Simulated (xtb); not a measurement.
Frequency calculation of BPH₅F

System: BPH₅F.
Method: GFN2-xTB (xtb 6.7.1).

The geometry was optimised with GFN2-xTB.

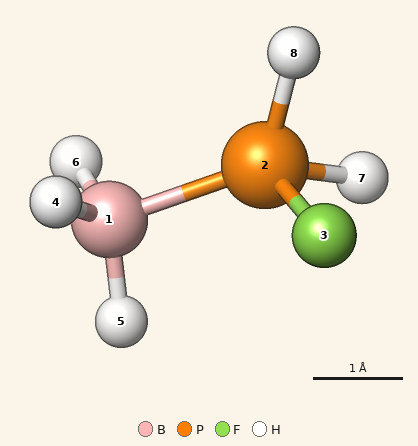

The input geometry (ball-and-stick view, seen at a tilt; atoms are numbered from 1 in the order of the input).

## Input (input.xyz)
```
8
start
B     -0.52451600     0.87431000    -0.44790200
P      0.28897400    -0.60917300     0.41115800
F      1.53019700    -1.19611200    -0.44178200
H     -0.89722700     0.44708800    -1.49401300
H      0.34460800     1.68207300    -0.53733900
H     -1.40997200     1.20959900     0.26877600
H      0.98268800    -0.55848500     1.62041100
H     -0.31475200    -1.84930000     0.62068200
```

## File input.inp
```
$hess
   sccacc=30
$end
```

Machine: 1 thread of Intel Xeon @ 2.70GHz, 189 GiB of memory available, shared host.

Command:
```bash
xtb input.xyz --input input.inp --hess > run.log
```

## Output
```
* xtb version 6.7.1
   ID    Z sym.   atoms
    1    5 B      1
    2   15 P      2
    3    9 F      3
    4    1 H      4-8

           -------------------------------------------------
          |                Calculation Setup                |
           -------------------------------------------------

          program call               : xtb input.xyz --input input.inp --hess
          coordinate file            : input.xyz
          omp threads                :                     1

           -------------------------------------------------
          |                 G F N 2 - x T B                 |
           -------------------------------------------------

      * Hamiltonian:
        H0-scaling (s, p, d)           1.850000    2.230000    2.230000
        zeta-weighting                 0.500000
      * Dispersion:
        s8                             2.700000
        a1                             0.520000
        a2                             5.000000
        s9                             5.000000
      * Repulsion:
        kExp                           1.500000    1.000000
        rExp                           1.000000
      * Coulomb:
        alpha                          2.000000
        third order                    shell-resolved
        anisotropic                    true
        a3                             3.000000
        a5                             4.000000
        cn-shift                       1.200000
        cn-exp                         4.000000
        max-rad                        5.000000

          ...................................................
          :                      SETUP                      :
          :.................................................:
          :  # basis functions                  23          :
          :  # atomic orbitals                  22          :
          :  # shells                           12          :
          :  # electrons                        20          :
          :  max. iterations                   250          :
          :  Hamiltonian                  GFN2-xTB          :
          :  restarted?                      false          :
          :  GBSA solvation                  false          :
          :  PC potential                    false          :
          :  electronic temp.          300.0000000     K    :
          :  accuracy                    1.0000000          :
          :  -> integral cutoff          0.2500000E+02      :
          :  -> integral neglect         0.1000000E-07      :
          :  -> SCF convergence          0.1000000E-05 Eh   :
          :  -> wf. convergence          0.1000000E-03 e    :
          :  Broyden damping             0.4000000          :
          :  net charge                          0          :
          :  unpaired electrons                  0          :
          ...................................................

 iter      E             dE          RMSdq      gap      omega  full diag
   1    -11.0242109 -0.110242E+02  0.999E+00    6.27       0.0  T
   2    -11.1085347 -0.843238E-01  0.563E+00    6.39       1.0  T
   3    -11.1155159 -0.698122E-02  0.360E+00    4.92       1.0  T
   4    -11.1268574 -0.113415E-01  0.109E+00    4.72       1.0  T
   5    -11.1190915  0.776588E-02  0.164E+00    4.81       1.0  T
   6    -11.1294122 -0.103207E-01  0.289E-01    4.91       1.0  T
   7    -11.1296135 -0.201352E-03  0.135E-01    4.91       1.0  T
   8    -11.1296833 -0.697207E-04  0.113E-02    4.91       3.1  T
   9    -11.1296835 -0.192137E-06  0.183E-03    4.90      19.3  T
  10    -11.1296835 -0.955001E-09  0.765E-04    4.90      46.2  T
  11    -11.1296835  0.221849E-09  0.277E-04    4.90     127.8  T

   *** convergence criteria satisfied after 11 iterations ***

         #    Occupation            Energy/Eh            Energy/eV
      -------------------------------------------------------------
         1        2.0000           -0.8487171             -23.0948
       ...           ...                  ...                  ...
         4        2.0000           -0.5539815             -15.0746
         5        2.0000           -0.5485267             -14.9262
         6        2.0000           -0.4931087             -13.4182
         7        2.0000           -0.4918668             -13.3844
         8        2.0000           -0.4234311             -11.5221
         9        2.0000           -0.3981881             -10.8352
        10        2.0000           -0.3963822             -10.7861 (HOMO)
        11                         -0.2161371              -5.8814 (LUMO)
        12                         -0.1842104              -5.0126
        13                         -0.0855269              -2.3273
        14                          0.0206405               0.5617
        15                          0.0364226               0.9911
       ...                                ...                  ...
        22                          1.0931538              29.7462
      -------------------------------------------------------------
                  HL-Gap            0.1802451 Eh            4.9047 eV
             Fermi-level           -0.3062596 Eh           -8.3337 eV

 SCC (total)                   0 d,  0 h,  0 min,  0.007 sec
 SCC setup                      ...        0 min,  0.000 sec (  1.751%)
 Dispersion                     ...        0 min,  0.000 sec (  0.605%)
 classical contributions        ...        0 min,  0.000 sec (  0.292%)
 integral evaluation            ...        0 min,  0.001 sec ( 17.810%)
 iterations                     ...        0 min,  0.004 sec ( 51.817%)
 molecular gradient             ...        0 min,  0.002 sec ( 24.721%)
 printout                       ...        0 min,  0.000 sec (  2.778%)

         :::::::::::::::::::::::::::::::::::::::::::::::::::::
         ::                     SUMMARY                     ::
         :::::::::::::::::::::::::::::::::::::::::::::::::::::
         :: total energy             -11.067114092351 Eh    ::
         :: gradient norm              0.000059129998 Eh/a0 ::
         :: HOMO-LUMO gap              4.904717856894 eV    ::
         ::.................................................::
         :: SCC energy               -11.129682658158 Eh    ::
         :: -> isotropic ES            0.046385952444 Eh    ::
         :: -> anisotropic ES          0.006074031444 Eh    ::
         :: -> anisotropic XC          0.001861066870 Eh    ::
         :: -> dispersion             -0.003644001883 Eh    ::
         :: repulsion energy           0.062568565806 Eh    ::
         :: add. restraining           0.000000000000 Eh    ::
         :: total charge               0.000000000000 e     ::
         :::::::::::::::::::::::::::::::::::::::::::::::::::::

           -------------------------------------------------
          |                Numerical Hessian                |
           -------------------------------------------------
step length          :   0.00500
SCC accuracy         :  30.00000
Hessian scale factor :   1.00000
frozen atoms in %    :   0.00000    0
RMS gradient         :   0.00006
estimated CPU  time      0.00 min

writing file <hessian>.

 projected vibrational frequencies (cm⁻¹)
eigval :       -0.00    -0.00    -0.00     0.00     0.00     0.00
eigval :      164.01   186.89   298.03   542.44   724.01   739.49
eigval :      763.55   856.66   927.78  1037.95  1120.58  1186.73
eigval :     1193.45  2271.13  2297.47  2435.39  2456.23  2477.51
           -------------------------------------------------
          |                Property Printout                |
           -------------------------------------------------

    * Orbital Energies and Occupations

         #    Occupation            Energy/Eh            Energy/eV
      -------------------------------------------------------------
         1        2.0000           -0.8487166             -23.0948
         2        2.0000           -0.6728623             -18.3095
         3        2.0000           -0.5591726             -15.2159
         4        2.0000           -0.5539811             -15.0746
         5        2.0000           -0.5485268             -14.9262
         6        2.0000           -0.4931112             -13.4182
         7        2.0000           -0.4918663             -13.3844
         8        2.0000           -0.4234326             -11.5222
         9        2.0000           -0.3981898             -10.8353
        10        2.0000           -0.3963838             -10.7862 (HOMO)
        11                         -0.2161371              -5.8814 (LUMO)
        12                         -0.1842102              -5.0126
        13                         -0.0855272              -2.3273
        14                          0.0206411               0.5617
        15                          0.0364227               0.9911
        16                          0.1034238               2.8143
        17                          0.3042010               8.2777
        18                          0.3346601               9.1066
        19                          0.3370241               9.1709
        20                          0.7180888              19.5402
        21                          1.0747296              29.2449
        22                          1.0931543              29.7462
      -------------------------------------------------------------
                  HL-Gap            0.1802467 Eh            4.9048 eV
             Fermi-level           -0.3062605 Eh           -8.3338 eV

     #   Z          covCN         q      C6AA      α(0)
     1   5 B        3.749     0.117    20.615     7.329
     2  15 P        3.649     0.263   149.077    21.933
     3   9 F        0.740    -0.187    11.107     3.936
     4   1 H        0.932    -0.093     5.334     3.611
     5   1 H        0.932    -0.093     5.334     3.611
     6   1 H        0.933    -0.110     5.908     3.801
     7   1 H        0.977     0.052     2.293     2.366
     8   1 H        0.977     0.052     2.293     2.366

 Mol. C6AA /au·bohr⁶  :        896.404223
 Mol. C8AA /au·bohr⁸  :      27992.822558
 Mol. α(0) /au        :         48.953830

Wiberg/Mayer (AO) data.
largest (>0.10) Wiberg bond orders for each atom

 ---------------------------------------------------------------------------
     #   Z sym  total        # sym  WBO       # sym  WBO       # sym  WBO
 ---------------------------------------------------------------------------
     1   5 B    3.561 --     6 H    0.915     4 H    0.892     5 H    0.892
                             2 P    0.761
     2  15 P    4.053 --     3 F    1.216     7 H    0.918     8 H    0.918
                             1 B    0.761
     3   9 F    1.291 --     2 P    1.216
     4   1 H    0.991 --     1 B    0.892
     5   1 H    0.991 --     1 B    0.892
     6   1 H    0.988 --     1 B    0.915
     7   1 H    0.997 --     2 P    0.918
     8   1 H    0.997 --     2 P    0.918
 ---------------------------------------------------------------------------

Topologies differ in total number of bonds
Writing topology from bond orders to xtbtopo.mol

molecular dipole:
                 x           y           z       tot (Debye)
 q only:       -0.058      -0.548       0.783
   full:        0.028      -0.805       1.003       3.270
molecular quadrupole (traceless):
                xx          xy          yy          xz          yz          zz
 q only:       -1.568       2.218       0.049       1.022      -1.100       1.519
  q+dip:       -2.048       3.530      -0.001       1.593      -1.104       2.049
   full:       -1.868       3.598      -0.211       1.356      -0.839       2.079

           -------------------------------------------------
          |               Frequency Printout                |
           -------------------------------------------------
 projected vibrational frequencies (cm⁻¹)
eigval :       -0.00    -0.00    -0.00     0.00     0.00     0.00
eigval :      164.01   186.89   298.03   542.44   724.01   739.49
eigval :      763.55   856.66   927.78  1037.95  1120.58  1186.73
Molecule has the following symmetry elements: (sigma)
It seems to be the Cs point group
eigval :     1193.45  2271.13  2297.47  2435.39  2456.23  2477.51
 reduced masses (amu)
   1: 20.05   2: 10.04   3: 17.15   4: 17.93   5: 20.93   6: 19.07   7: 15.83   8:  4.39
   9:  2.90  10: 12.99  11: 17.01  12: 11.13  13:  5.20  14:  1.95  15:  3.64  16:  2.52
  17:  2.75  18:  1.56  19:  1.53  20:  1.79  21:  2.05  22:  1.24  23:  1.96  24:  1.86
 IR intensities (km·mol⁻¹)
   1:  7.26   2:  6.38   3:  1.58   4:  3.05   5:  3.58   6:  0.88   7:  4.60   8:  2.17
   9:  0.55  10:  7.66  11:201.78  12: 45.45  13:  1.21  14: 21.76  15:107.88  16:336.76
  17: 22.85  18: 23.65  19: 23.50  20:194.62  21:184.89  22: 38.43  23:138.37  24:113.37
 Raman intensities (Ä⁴*amu⁻¹)
   1:  0.00   2:  0.00   3:  0.00   4:  0.00   5:  0.00   6:  0.00   7:  0.00   8:  0.00
   9:  0.00  10:  0.00  11:  0.00  12:  0.00  13:  0.00  14:  0.00  15:  0.00  16:  0.00
  17:  0.00  18:  0.00  19:  0.00  20:  0.00  21:  0.00  22:  0.00  23:  0.00  24:  0.00
 output can be read by thermo (or use thermo option).
 writing <g98.out> molden fake output.
 recommended (thermochemical) frequency scaling factor: 1.0
           -------------------------------------------------
          |             Thermodynamic Functions             |
           -------------------------------------------------

cs  symmetry found (for desy threshold:  0.10E+00) used in thermo

          ...................................................
          :                      SETUP                      :
          :.................................................:
          :  # frequencies                          18      :
          :  # imaginary freq.                       0      :
          :  linear?                             false      :
          :  only rotor calc.                    false      :
          :  symmetry                               cs      :
          :  rotational number                       1      :
          :  scaling factor                  1.0000000      :
          :  rotor cutoff                   50.0000000 cm⁻¹ :
          :  imag. cutoff                  -20.0000000 cm⁻¹ :
          :.................................................:

    mode    ω/cm⁻¹     T·S(HO)/kcal·mol⁻¹    T·S(FR)/kcal·mol⁻¹   T·S(vib)
   ------------------------------------------------------------------------
       1    164.01    -0.74628 ( 99.14%)    -0.70417 (  0.86%)    -0.74592
       2    186.89    -0.67336 ( 99.49%)    -0.66554 (  0.51%)    -0.67332
       3    298.03    -0.42574 ( 99.92%)    -0.52745 (  0.08%)    -0.42582
   ------------------------------------------------------------------------

   temp. (K)  partition function   enthalpy   heat capacity  entropy
                                   cal/mol     cal/K/mol   cal/K/mol   J/K/mol
 298.15  VIB   4.96                 1450.328     10.880      8.045
         ROT  0.318E+05              888.752      2.981     23.586
         INT  0.158E+06             2339.080     13.861     31.631
         TR   0.517E+27             1481.254      4.968     38.454
         TOT                        3820.3342    18.8292    70.0849   293.2354

       T/K    H(0)-H(T)+PV         H(T)/Eh          T*S/Eh         G(T)/Eh
   ------------------------------------------------------------------------
    298.15    0.608809E-02    0.554772E-01    0.332996E-01    0.221776E-01
   ------------------------------------------------------------------------

         :::::::::::::::::::::::::::::::::::::::::::::::::::::
         ::                  THERMODYNAMIC                  ::
         :::::::::::::::::::::::::::::::::::::::::::::::::::::
         :: total free energy         -11.044936525485 Eh   ::
         ::.................................................::
         :: total energy              -11.067114092854 Eh   ::
         :: zero point energy           0.049389096190 Eh   ::
         :: G(RRHO) w/o ZPVE           -0.027211528821 Eh   ::
         :: G(RRHO) contrib.            0.022177567369 Eh   ::
         :::::::::::::::::::::::::::::::::::::::::::::::::::::

           -------------------------------------------------
          | TOTAL ENERGY              -11.067114092854 Eh   |
          | TOTAL ENTHALPY            -11.011636906592 Eh   |
          | TOTAL FREE ENERGY         -11.044936525485 Eh   |
          | GRADIENT NORM               0.000057144544 Eh/α |
          | HOMO-LUMO GAP               4.904762277330 eV   |
           -------------------------------------------------

------------------------------------------------------------------------
------------------------------------------------------------------------
 total:
 *  cpu-time:     0 d,  0 h,  0 min,  0.208 sec
 * ratio c/w:     1.000 speedup
 SCF:
 *  cpu-time:     0 d,  0 h,  0 min,  0.007 sec
 * ratio c/w:     1.000 speedup
 analytical hessian:
 *  cpu-time:     0 d,  0 h,  0 min,  0.181 sec
 * ratio c/w:     1.000 speedup
```

## File vibspectrum
```
$vibrational spectrum
#  mode     symmetry     wave number   IR intensity    selection rules
#                         cm**(-1)      (km*mol⁻¹)        IR
     1                      -0.00         0.00000          -
     2                      -0.00         0.00000          -
     3                      -0.00         0.00000          -
     4                       0.00         0.00000          -
     5                       0.00         0.00000          -
     6                       0.00         0.00000          -
     7        a            164.01         4.60203         YES
     8        a            186.89         2.16568         YES
     9        a            298.03         0.55108         YES
    10        a            542.44         7.65555         YES
    11        a            724.01       201.78405         YES
    12        a            739.49        45.44623         YES
    13        a            763.55         1.20608         YES
    14        a            856.66        21.76230         YES
    15        a            927.78       107.87620         YES
    16        a           1037.95       336.76404         YES
    17        a           1120.58        22.85120         YES
    18        a           1186.73        23.64895         YES
    19        a           1193.45        23.49904         YES
    20        a           2271.13       194.61659         YES
    21        a           2297.47       184.88760         YES
    22        a           2435.39        38.43435         YES
    23        a           2456.23       138.37262         YES
    24        a           2477.51       113.37240         YES
$end
```

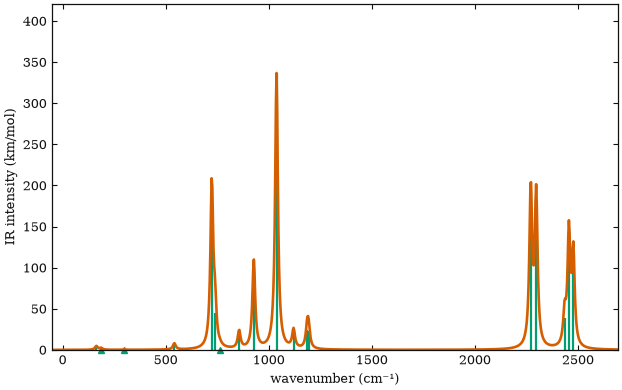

Harmonic infrared spectrum, unscaled: sticks (degenerate modes added up, dark ones marked on the axis) with a Lorentzian envelope of 16 cm⁻¹ full width, scaled to the tallest stick. 18 modes from 164 to 2478 cm⁻¹, none imaginary. The strongest line is at 1038 cm⁻¹ (337 km/mol).

## Key numbers

```csv
quantity,value
outcome,converged
electrons treated,20
total energy,−11.067114 hartree
dispersion energy,−0.003644 hartree
basis functions,23
HOMO,−10.79 eV
LUMO,−5.88 eV
zero-point energy,0.049389 hartree
dipole moment,3.27 D
"wavenumbers, lowest and highest",164 and 2478 cm⁻¹
peak memory,0.071 GiB
```

Settings chosen away from the usual ones: method = gfn2-xtb; task = frequencies; x = {"hess_scc_accuracy": 30}; geo = {"prev": "A"}. These settings are looser than, or depart from, a standard set-up, so the numbers are not reference values for this system.
